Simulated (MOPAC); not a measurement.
# Property calculation of CH3AlBrCl2 (charge −1)

System: CH3AlBrCl2, charge −1.
Method: PM7-HH, closed shell, dispersion built in, COSMO solvent methanol (MOPAC 23.2.5).

The geometry was optimised with PM7-HH.

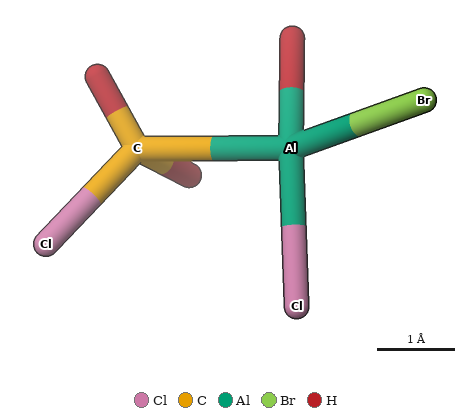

**Figure 1.** The structure as given in the input (stick view, seen at a tilt). Sticks mark near contacts. Bond lengths as drawn: Al–Br 2.25 Å, Al–C 2.10 Å, Al–Cl 2.12 Å, Al–H 1.62 Å, C–Cl 1.77 Å and C–H 1.09 to 1.18 Å.

**Summary**

- outcome: converged
- heat of formation: −205.05 kcal/mol
- basis functions: 43
- HOMO: −9.39 eV
- LUMO: −0.19 eV
- hardware: 1 thread of Arm Neoverse N1, 90 GiB of memory available, shared host
- peak memory: 0.073 GiB

MOPAC's energies along a path are heats of formation.

**The input (input.mop)**
```
PM7-HH SUPER MULLIK MULLIK 1SCF CHARGE=-1 SINGLET EPS=32.6 AUX(PRECISION=6) T=10M THREADS=1
CH3AlBrCl2

Cl     2.640041 +1    -0.069443 +1    -0.183031 +1
C      1.082640 +1    -0.119077 +1     0.654714 +1
Al    -0.786716 +1     0.297077 +1    -0.217067 +1
Cl    -0.138432 +1     0.011679 +1    -2.211278 +1
Br    -2.588228 +1     1.569328 +1    -0.679848 +1
H      1.244888 +1     0.078710 +1     1.709607 +1
H      0.530160 +1    -1.131957 +1     0.427309 +1
H     -1.315422 +1     0.069531 +1     1.294418 +1
```

Launch command:
```bash
mopac input.mop
```

**The program's output**
```
MOPAC v23.2.5
PM7-HH CALCULATION RESULTS

 *  PM7        - The PM7 Hamiltonian to be used
 *  SINGLET    - SPIN STATE DEFINED AS A SINGLET
 *
 *
 *
 *                 CHARGE ON SYSTEM = -1
 *
 *
 *
 *  EPS=32.6   - USE COSMO IMPLICIT SOLVATION MODEL
 *  1SCF       - DO 1 SCF AND THEN STOP
 *  THREADS=1  - MULTI-THREADING NOT USED
 *  AUX        - OUTPUT AUXILIARY INFORMATION
 *  SUPER      - PRINT SUPERDELOCALIZABILITIES
 *  MULLIK     - THE MULLIKEN ANALYSIS TO BE PERFORMED
PM7-HH SUPER MULLIK MULLIK 1SCF CHARGE=-1 SINGLET EPS=32.6 AUX(PRECISION=6) T=10M THREADS=1
 CH3AlBrCl2

   ATOM   CHEMICAL          X               Y               Z
  NUMBER   SYMBOL      (ANGSTROMS)     (ANGSTROMS)     (ANGSTROMS)

     1      Cl          2.64004100  *  -0.06944300  *  -0.18303100  *
     2       C          1.08264000  *  -0.11907700  *   0.65471400  *
     3      Al         -0.78671600  *   0.29707700  *  -0.21706700  *
     4      Cl         -0.13843200  *   0.01167900  *  -2.21127800  *
     5      Br         -2.58822800  *   1.56932800  *  -0.67984800  *
     6       H          1.24488800  *   0.07871000  *   1.70960700  *
     7       H          0.53016000  *  -1.13195700  *   0.42730900  *
     8       H         -1.31542200  *   0.06953100  *   1.29441800  *

          CARTESIAN COORDINATES

    NO.       ATOM           X           Y           Z

     1        Cl          2.6400     -0.0694     -0.1830
     2         C          1.0826     -0.1191      0.6547
     3        Al         -0.7867      0.2971     -0.2171
     4        Cl         -0.1384      0.0117     -2.2113
     5        Br         -2.5882      1.5693     -0.6798
     6         H          1.2449      0.0787      1.7096
     7         H          0.5302     -1.1320      0.4273
     8         H         -1.3154      0.0695      1.2944

           Empirical Formula: C H3 Cl2 Al Br  =     8 atoms

      MOLECULAR POINT GROUP   :   C1

 SINGLET STATE CALCULATION

      RHF CALCULATION, NO. OF DOUBLY OCCUPIED LEVELS = 16

 -------------------------------------------------------------------------------
 PM7-HH SUPER MULLIK MULLIK 1SCF CHARGE=-1 SINGLET EPS=32.6 AUX(PRECISION=6) T=10M THREADS=1
 CH3AlBrCl2

     1SCF WAS SPECIFIED, SO BFGS WAS NOT USED
     SCF FIELD WAS ACHIEVED

                              PM7-HH CALCULATION

          FINAL HEAT OF FORMATION =       -205.04937 KCAL/MOL =    -857.92658 KJ/MOL
          VAN DER WAALS AREA      =        155.25 SQUARE ANGSTROMS

          DIELECTRIC ENERGY       =         -2.30513 EV
          COSMO AREA              =        155.25 SQUARE ANGSTROMS
          COSMO VOLUME            =        153.54 CUBIC ANGSTROMS

          IONIZATION POTENTIAL    =          9.390441 EV
          HOMO LUMO ENERGIES (EV) =         -9.390 -0.190
          NO. OF FILLED LEVELS    =         16
          MOLECULAR WEIGHT        =        192.8262         POINT GROUP:  C1

          MOLECULAR DIMENSIONS (Angstroms)

            Atom       Atom       Distance
           Br     5   Cl     1     5.50156
            H     6   Cl     4     3.81748
            H     7   Cl     1     1.72723

          SCF CALCULATIONS        =          2

          WALL-CLOCK TIME         =      0.039 SECONDS
          COMPUTATION TIME        =      0.041 SECONDS

   ATOM   CHEMICAL          X               Y               Z
  NUMBER   SYMBOL      (ANGSTROMS)     (ANGSTROMS)     (ANGSTROMS)

     1      Cl          2.64004100  *  -0.06944300  *  -0.18303100  *
     2       C          1.08264000  *  -0.11907700  *   0.65471400  *
     3      Al         -0.78671600  *   0.29707700  *  -0.21706700  *
     4      Cl         -0.13843200  *   0.01167900  *  -2.21127800  *
     5      Br         -2.58822800  *   1.56932800  *  -0.67984800  *
     6       H          1.24488800  *   0.07871000  *   1.70960700  *
     7       H          0.53016000  *  -1.13195700  *   0.42730900  *
     8       H         -1.31542200  *   0.06953100  *   1.29441800  *

                             CARTESIAN COORDINATES

   1   Cl        2.640041000    -0.069443000    -0.183031000
   2    C        1.082640000    -0.119077000     0.654714000
   3   Al       -0.786716000     0.297077000    -0.217067000
   4   Cl       -0.138432000     0.011679000    -2.211278000
   5   Br       -2.588228000     1.569328000    -0.679848000
   6    H        1.244888000     0.078710000     1.709607000
   7    H        0.530160000    -1.131957000     0.427309000
   8    H       -1.315422000     0.069531000     1.294418000

           Empirical Formula: C H3 Cl2 Al Br  =     8 atoms

      MOLECULAR POINT GROUP   :   C1

                  EIGENVALUES
 -27.35609 -26.42974 -25.22409 -22.19724 -15.06622 -14.07202 -13.22962 -12.69392
 -12.33145 -11.99656 -11.53087 -11.19760 -10.68066 -10.58435  -9.59621  -9.39044
  -0.19038   1.78831   2.45157   2.71367   4.47707   5.65026   6.71618  19.80247
  20.00972  20.39975  20.75492  23.87400  71.11479  71.17603  71.38828  71.59309
  71.72416  72.78313  72.98008  73.48695  73.76968  74.00646 262.34015 262.40895
 262.72120 262.82721 263.03885

           SUPERDELOCALIZABILITIES

 Mulliken electronegativity:        4.790411
 Parr & Pople absolute hardness:    4.600030
 Schuurmann MO shift alpha:        -4.790411

 Ehomo:                            -9.390441
 Elumo:                            -0.190381

  a   n        Dn(r)        De(r)   q(r) - Z(r)

 Cl   1    -0.244145    -0.894782    -7.254823
  C   2    -0.105148    -0.000324    -0.004123
 Al   3    -1.338729    -0.796221    -6.540377
 Cl   4    -1.271311    -0.498936    -3.952648
 Br   5    -0.540356    -0.880262    -7.378077

 Total:    -3.499689    -3.070524

  a   n        piS(r)

 Cl   1    -0.078759
  C   2    -0.214910
 Al   3    -0.231441
 Cl   4    -0.061754
 Br   5    -0.076212

 Total:    -0.663076

  a   n       homo-1         homo         lumo       lumo+1

 Cl   1     7.184826    23.738285     0.149452    33.975421
  C   2     0.002660     0.004392     0.000481     0.023291
 Al   3    11.623999    47.179455    86.647984    62.902183
 Cl   4     6.870277    19.840051    78.002593    19.835047
 Br   5    20.389801    11.370739     6.960323     2.066227

              NET ATOMIC CHARGES AND DIPOLE CONTRIBUTIONS

  ATOM NO.   TYPE          CHARGE      No. of ELECS.   s-Pop       p-Pop       d-Pop
    1         Cl          -0.254854        7.2549     1.97938     5.27050     0.00498
    2          C          -0.334284        4.3343     1.10560     3.22869
    3         Al           0.007629        2.9924     0.21249     1.99237     0.78752
    4         Cl          -0.384833        7.3848     1.96034     5.42097     0.00352
    5         Br          -0.267251        7.2673     1.86085     5.40470     0.00171
    6          H           0.159095        0.8409     0.84090
    7          H           0.192278        0.8077     0.80772
    8          H          -0.117781        1.1178     1.11778
 DIPOLE           X         Y         Z       TOTAL
 POINT-CHG.    -2.371     0.438     1.762     2.987
 HYBRID         0.362    -1.068    -0.903     1.445
 SUM           -2.010    -0.630     0.859     2.274

          ATOMIC ORBITAL ELECTRON POPULATIONS

     Atom    s        px        py        pz      x^2-y^2     xz        z^2       yz        xy
    1 Cl   1.97938   1.42887   1.99390   1.84773   0.00129   0.00216   0.00051   0.00017   0.00085
    2  C   1.10560   0.91238   1.21665   1.09965
    3 Al   0.21249   0.68036   0.44087   0.87113   0.12629   0.19240   0.24380   0.08425   0.14077
    4 Cl   1.96034   1.89064   1.86772   1.66261   0.00058   0.00092   0.00057   0.00048   0.00097
    5 Br   1.86085   1.71376   1.77649   1.91445   0.00042   0.00045   0.00017   0.00035   0.00033
    6  H   0.84090
    7  H   0.80772
    8  H   1.11778

           MULLIKEN POPULATION ANALYSIS

        MULLIKEN POPULATIONS AND CHARGES

      NO.  ATOM   POPULATION      CHARGE
        1   Cl     6.997656      0.002344
        2    C     4.662831     -0.662831
        3   Al     2.545521      0.454479
        4   Cl     7.484541     -0.484541
        5   Br     7.416047     -0.416047
        6    H     0.847835      0.152165
        7    H     0.865100      0.134900
        8    H     1.180469     -0.180469

 *                    *
 * JOB ENDED NORMALLY *
 *                    *

 TOTAL JOB TIME:             0.05 SECONDS

 == MOPAC DONE ==
```

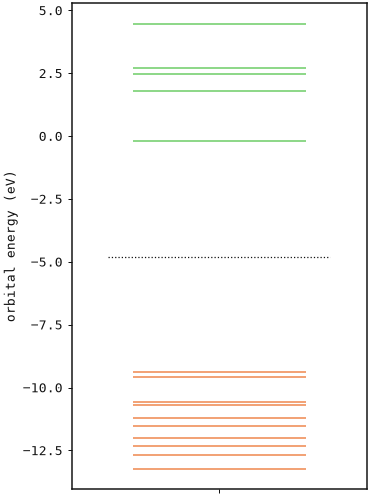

**Figure 2.** Orbital energies near the frontier; the dotted line parts filled from empty levels, and levels within 0.02 eV of each other stand side by side. Highest filled −9.39 eV, lowest empty −0.19 eV, 9.20 eV apart.

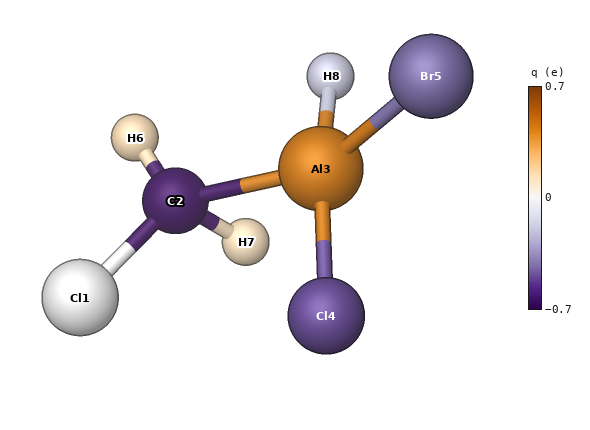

**Figure 3.** Mulliken charges, as the colour of each atom (ball-and-stick view, seen at a tilt; atoms are numbered from 1 in the order of the input). By element: Cl −0.48 to 0.00, C −0.66, Al +0.45, Br −0.42 and H −0.18 to +0.15 e.
